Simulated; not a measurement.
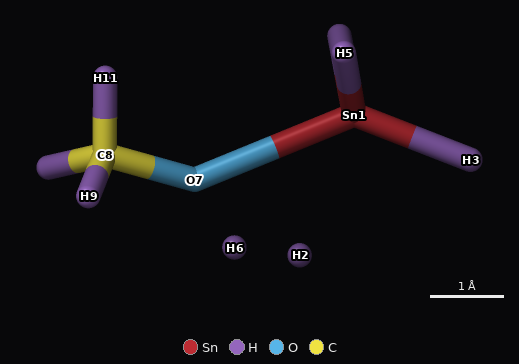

Fig. 1: The structure as given in the input (stick view, seen at a tilt; atoms are numbered from 1 in the order of the input). Sticks mark near contacts. Bond lengths as drawn: C–H 1.09 Å, C–O 1.39 Å, H–Sn 1.70 to 1.73 Å and O–Sn 2.40 Å.

# Geometry relaxation of CH$_{8}$OSn (part 1 of 2)

System: CH$_{8}$OSn.
Method: RKS B3LYP/def2-SVP.

The input holds or restrains some coordinates. It belongs to a series of runs on one base structure; here: pulled along the bonds that form and break, towards end A. Figures and captions count atoms from 1; the log counts them from 0 in places.

**Log**
```
The last accepted step is kept in [file] (removed where the run ends without a failure and the disk answers)
Engine: dft, x86_64-unknown-linux-gnu
Functional definition: B3LYP
  parameter a0 = 0.2
  parameter ax = 0.72
  parameter ac = 0.81
  exchange = (1 - a0 - ax)*slater_x + ax*b88_x + a0*exact_x
  correlation = (1 - ac)*vwn_rpa_c + ac*lyp_c
1116 factors; integrals over basis functions are off by at most 4.6e-4 eV
mean field evaluation 1: about -9036.7359 eV, gradient 5.0e1 eV
mean field evaluation 2: about -9000.4652 eV, gradient 1.3e2 eV
mean field evaluation 4: about -9042.1980 eV, gradient 8.9e0 eV
mean field evaluation 8: about -9042.3706 eV, gradient 3.2e-1 eV
mean field evaluation 16: about -9042.3709 eV, gradient 1.7e-5 eV
mean field -9042.37090486 eV, -332.3010016145 hartree, gradient 1.7e-5 eV, S^2 0.000000; 0 other end points of the search recorded, 0 dependent functions left out
the calculation of the forces begins
reference -9042.37118403 eV, -332.3010118738 hartree; 22, 22 occupied and 72, 72 virtual orbitals, 1116 factors
relax step   1: F+E_penalty+E_count = -9042.37090486 eV  Δ(F+E_penalty+E_count) = +0.000e0 eV  max|allowed force component| = 1.195e0 eV/Å  E_restraint = 32.78641129 eV  max|allowed force component, restraints' pulls added| = 2.884e1 eV/Å  Δτ_max = 0.0000 Å  (27 SCF iters, accepted)
  distance Sn 0 - O 6 = 2.3957 Å
  distance H 5 - H 1 = 0.9806 Å
  distance Sn 0 - H 1 = 2.2438 Å
  distance H 5 - O 6 = 1.2814 Å
these checks for a lower state are left out or cut short: starts, cluster_reference, orbital_swaps, neighbouring_geometries, increment
1116 factors; integrals over basis functions are off by at most 4.8e-4 eV
mean field -9042.14211220 eV, -332.2925936395 hartree, gradient 1.3e-5 eV, S^2 0.000000; 0 other end points of the search recorded, 0 dependent functions left out
[... from here on the field's lines of each further geometry are left out, up to the last ...]
relax step   2: F+E_penalty+E_count = -9042.14211220 eV  Δ(F+E_penalty+E_count) = +2.288e-1 eV  max|allowed force component| = 4.401e0 eV/Å  E_restraint = 16.32480320 eV  max|allowed force component, restraints' pulls added| = 1.997e1 eV/Å  Δτ_max = 0.1949 Å  (33 SCF iters, accepted)
relax step   3: F+E_penalty+E_count = -9042.22939792 eV  Δ(F+E_penalty+E_count) = -8.729e-2 eV  max|allowed force component| = 4.272e0 eV/Å  E_restraint = 6.21881271 eV  max|allowed force component, restraints' pulls added| = 1.189e1 eV/Å  Δτ_max = 0.1948 Å  (32 SCF iters, accepted)
relax step   4: F+E_penalty+E_count = -9042.34951708 eV  Δ(F+E_penalty+E_count) = -1.201e-1 eV  max|allowed force component| = 3.602e0 eV/Å  E_restraint = 1.49902160 eV  max|allowed force component, restraints' pulls added| = 4.220e0 eV/Å  Δτ_max = 0.1946 Å  (27 SCF iters, accepted)
relax step   5: F+E_penalty+E_count = -9042.91533636 eV  Δ(F+E_penalty+E_count) = -5.658e-1 eV  max|allowed force component| = 2.255e0 eV/Å  E_restraint = 0.19026712 eV  max|allowed force component, restraints' pulls added| = 1.336e0 eV/Å  Δτ_max = 0.1945 Å  (28 SCF iters, accepted)
relax step   6: F+E_penalty+E_count = -9043.39906394 eV  Δ(F+E_penalty+E_count) = -4.837e-1 eV  max|allowed force component| = 2.584e0 eV/Å  E_restraint = 0.05746149 eV  max|allowed force component, restraints' pulls added| = 2.355e0 eV/Å  Δτ_max = 0.1947 Å  (27 SCF iters, accepted)
relax step   7: F+E_penalty+E_count = -9043.70258799 eV  Δ(F+E_penalty+E_count) = -3.035e-1 eV  max|allowed force component| = 1.561e0 eV/Å  E_restraint = 0.01437370 eV  max|allowed force component, restraints' pulls added| = 1.751e0 eV/Å  Δτ_max = 0.1947 Å  (27 SCF iters, accepted)
relax step   8: F+E_penalty+E_count = -9043.98070040 eV  Δ(F+E_penalty+E_count) = -2.781e-1 eV  max|allowed force component| = 9.986e-1 eV/Å  E_restraint = 0.00823475 eV  max|allowed force component, restraints' pulls added| = 1.064e0 eV/Å  Δτ_max = 0.2000 Å  (26 SCF iters, accepted)
relax step   9: F+E_penalty+E_count = -9044.11159226 eV  Δ(F+E_penalty+E_count) = -1.309e-1 eV  max|allowed force component| = 5.336e-1 eV/Å  E_restraint = 0.00433698 eV  max|allowed force component, restraints' pulls added| = 3.501e-1 eV/Å  Δτ_max = 0.2000 Å  (26 SCF iters, accepted)
relax step  10: F+E_penalty+E_count = -9044.15587631 eV  Δ(F+E_penalty+E_count) = -4.428e-2 eV  max|allowed force component| = 3.856e-1 eV/Å  E_restraint = 0.00350170 eV  max|allowed force component, restraints' pulls added| = 2.356e-1 eV/Å  Δτ_max = 0.2000 Å  (27 SCF iters, accepted)
relax step  11: F+E_penalty+E_count = -9044.19805736 eV  Δ(F+E_penalty+E_count) = -4.218e-2 eV  max|allowed force component| = 2.225e-1 eV/Å  E_restraint = 0.00190234 eV  max|allowed force component, restraints' pulls added| = 7.964e-2 eV/Å  Δτ_max = 0.2000 Å  (27 SCF iters, accepted)
relax step  12: F+E_penalty+E_count = -9044.17963763 eV  Δ(F+E_penalty+E_count) = +1.842e-2 eV  max|allowed force component| = 1.010e0 eV/Å  E_restraint = 0.01632055 eV  max|allowed force component, restraints' pulls added| = 1.456e0 eV/Å  Δτ_max = 0.1951 Å  (26 SCF iters, rejected (line search))
relax step  13: F+E_penalty+E_count = -9044.20400806 eV  Δ(F+E_penalty+E_count) = -5.951e-3 eV  max|allowed force component| = 1.895e-1 eV/Å  E_restraint = 0.00178974 eV  max|allowed force component, restraints' pulls added| = 1.165e-1 eV/Å  Δτ_max = 0.0961 Å  (24 SCF iters, accepted)
the calculation of the forces begins
reference -9044.20293158 eV, -332.3683273546 hartree; 22, 22 occupied and 72, 72 virtual orbitals, 1116 factors
relax step  14: F+E_penalty+E_count = -9044.20263869 eV  Δ(F+E_penalty+E_count) = +1.369e-3 eV  max|allowed force component| = 4.442e-1 eV/Å  E_restraint = 0.00197315 eV  max|allowed force component, restraints' pulls added| = 1.488e-1 eV/Å  Δτ_max = 0.0961 Å  (24 SCF iters, accepted)
```

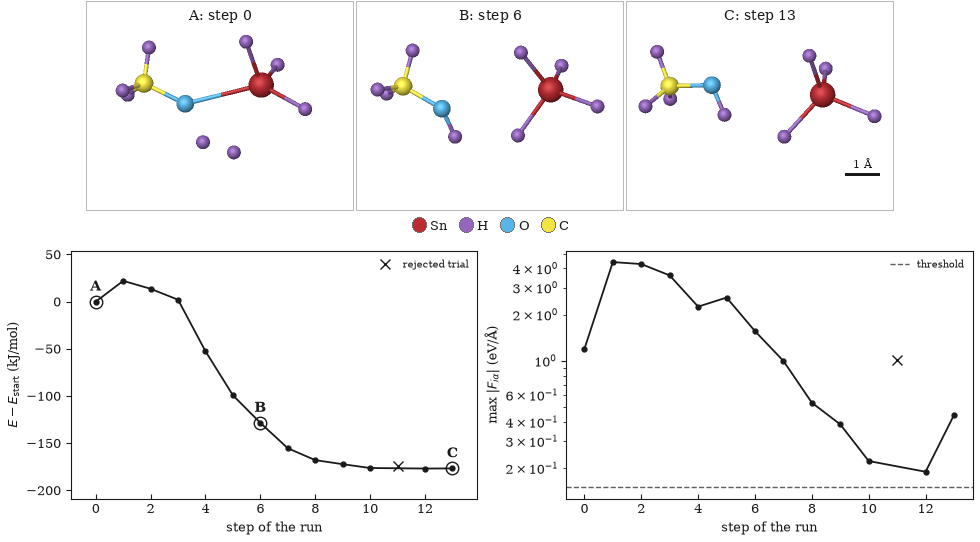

Fig. 2: Frames of the restrained relaxation (ball-and-stick view, seen at a tilt) above the curves, on which the letters mark them (the first geometry is step 0 here and step 1 in the log).

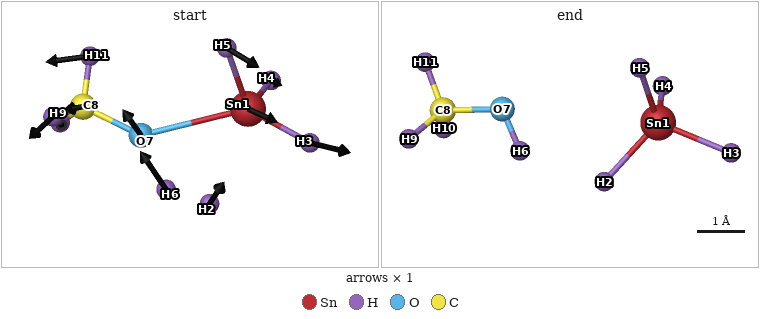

Fig. 3: Before (left) and after (right) the restrained relaxation, at one scale (ball-and-stick view, seen at a tilt). The black arrows give the displacements, at true length. H6 moves most after the best rigid fit: 1.07 Å. Largest moves by element: H 1.07 Å, O 0.74 Å, Sn 0.71 Å, C 0.48 Å. Among the contacts that change: Sn1–O7 2.396 → 3.352 Å, Sn1–H2 2.244 → 1.710 Å, H6–O7 1.281 → 0.969 Å, O7–C8 1.391 → 1.409 Å. New bonds form: H6–O7 (1.28 → 0.97 Å), Sn1–H2 (2.24 → 1.71 Å). Bonds break: Sn1–O7 (2.40 → 3.35 Å). Among the angles that change: H3–Sn1–H5 104.1° → 108.5°, O7–C8–H10 110.1° → 113.3°, H3–Sn1–H4 111.0° → 108.1°. The energy falls by 176.7 kJ/mol in 13 geometry steps. The largest force component goes from 1.2 to 0.44 eV/Å. The line search rejected the trial step at point 11 (counted from 0) and went back. (Atoms are counted from 1 in the order of the input.)

```
  distance Sn 0 - O 6 = 3.3517 Å
  distance H 5 - H 1 = 1.9245 Å
  distance Sn 0 - H 1 = 1.7104 Å
  distance H 5 - O 6 = 0.9687 Å
1116 factors; integrals over basis functions are off by at most 3.6e-4 eV
mean field -9044.20263869 eV, -332.3683165911 hartree, gradient 7.5e-5 eV, S^2 0.000000; 1 other end points of the search recorded, 0 dependent functions left out
the calculation of the forces begins
reference -9044.20293158 eV, -332.3683273546 hartree; 22, 22 occupied and 72, 72 virtual orbitals, 1116 factors
Total energy: -9044.20293158 eV, -332.3683273546 hartree
Atom 0 at    -1.635329     1.144918    -1.273890 Å, force    -0.120725     0.444227     0.065104 eV/Å
Atom 1 at    -1.166318    -0.499767    -1.293198 Å, force    -0.047452    -0.126400    -0.116034 eV/Å
Atom 2 at    -2.851644     1.428241    -2.472318 Å, force     0.094369    -0.107347     0.061885 eV/Å
Atom 3 at    -2.295152     1.542763     0.262284 Å, force    -0.006193    -0.079135    -0.015377 eV/Å
Atom 4 at    -0.314741     2.198169    -1.577553 Å, force    -0.000377    -0.106686    -0.047685 eV/Å
Atom 5 at     0.366541    -0.840096    -0.180521 Å, force     0.144258     0.018617     0.074797 eV/Å
Atom 6 at     0.938431    -0.262941     0.347028 Å, force    -0.060220    -0.061290    -0.012139 eV/Å
Atom 7 at     1.591773    -1.027695     1.333467 Å, force    -0.007423    -0.080500    -0.072774 eV/Å
Atom 8 at     2.283185    -1.779462     0.899984 Å, force    -0.000513     0.038107     0.029961 eV/Å
Atom 9 at     0.893455    -1.564681     2.006483 Å, force    -0.009036     0.046314     0.008191 eV/Å
Atom 10 at     2.189902    -0.339549     1.948333 Å, force     0.013312     0.014092     0.024070 eV/Å
Dipole moment:     0.008570    -0.313434     0.058964 e Å
```

**Trajectory as extended XYZ (Å, eV, eV/Å), 14 frames, from step=1 to step=14**
```
11
Properties=species:S:1:pos:R:3:forces:R:3 step=1 energy=-9042.37090
Sn   -1.0810    1.0668   -0.8405    0.4356  -1.1949   0.3817
H    -1.3207   -1.1596   -0.9834   -0.2431   0.1478  -0.2425
H    -1.8827    1.2609   -2.3558   -0.0190  -0.2324  -0.0571
H    -2.1037    1.4992    0.4507   -0.1656  -0.0916   0.1670
H     0.2164    2.1703   -0.9129    0.3397   0.0440   0.0371
H    -0.5359   -1.3573   -0.4297    0.1670   0.9048   0.2026
O     0.3036   -0.6028    0.1768   -1.1120   0.5361  -0.9072
C     1.3868   -0.7056    1.0437   -0.1649  -0.0999  -0.2018
H     2.2911   -1.0144    0.5102    0.4651  -0.1128  -0.0381
H     1.1661   -1.4267    1.8366    0.0692  -0.2310   0.3751
H     1.5601    0.2691    1.5044    0.2278   0.3298   0.2830
11
Properties=species:S:1:pos:R:3:forces:R:3 step=2 energy=-9042.14211
Sn   -1.1888    1.0773   -0.9172    1.3410  -1.6191   1.4555
H    -1.4278   -1.0164   -1.0609    0.1600   1.0356   0.0324
H    -1.8871    1.2598   -2.3635   -0.8785   0.3529  -1.5418
H    -2.1063    1.4986    0.4521   -0.2250  -0.0251   0.0952
H     0.2148    2.1674   -0.9129   -0.2978  -0.6411   0.0110
H    -0.4045   -1.3699   -0.3358    1.9194   1.2822   1.5497
O     0.3637   -0.7276    0.2185   -4.4006   1.3463  -3.5416
C     1.4062   -0.7146    1.0587    0.8461  -1.6348   0.7231
H     2.2990   -1.0164    0.5115    0.9426  -0.1287   0.2250
H     1.1705   -1.4303    1.8440    0.6552  -0.3268   0.9443
H     1.5603    0.2722    1.5056   -0.0624   0.3584   0.0472
11
Properties=species:S:1:pos:R:3:forces:R:3 step=3 energy=-9042.22940
Sn   -1.2924    1.0877   -0.9820    2.1035  -1.5770   2.5845
H    -1.5068   -0.8484   -1.1198    0.1716   1.3124   0.0589
H    -1.9058    1.2697   -2.3954   -1.4964   0.8629  -2.8152
H    -2.1100    1.4990    0.4526   -0.3118   0.0742   0.0014
H     0.2056    2.1535   -0.9132   -0.7728  -1.0136  -0.0770
H    -0.2660   -1.4064   -0.2340    1.4044  -0.0466   1.2458
O     0.4012   -0.8339    0.2406   -4.2721   2.4365  -3.7155
C     1.4214   -0.7378    1.0714    1.2829  -1.5048   1.1693
H     2.3137   -1.0188    0.5169    1.1620  -0.1499   0.3833
H     1.1830   -1.4367    1.8610    0.9673  -0.4588   1.3526
H     1.5561    0.2720    1.5021   -0.2385   0.0648  -0.1881
```

Timing: the B3LYP/def2-SVP relaxation behind this (11 atoms in its input) needed 41 s of wall time on 2 threads of Intel Xeon Platinum 8175M (Skylake/Cascade Lake), with a peak memory of 0.22 GiB. The command was `dft run input.yaml --threads 2 --pin off --max-ram 3072MiB --backend cpu --events-out ev --progress --plain --runs-dir out`. The host was shared, and the program was a development build.
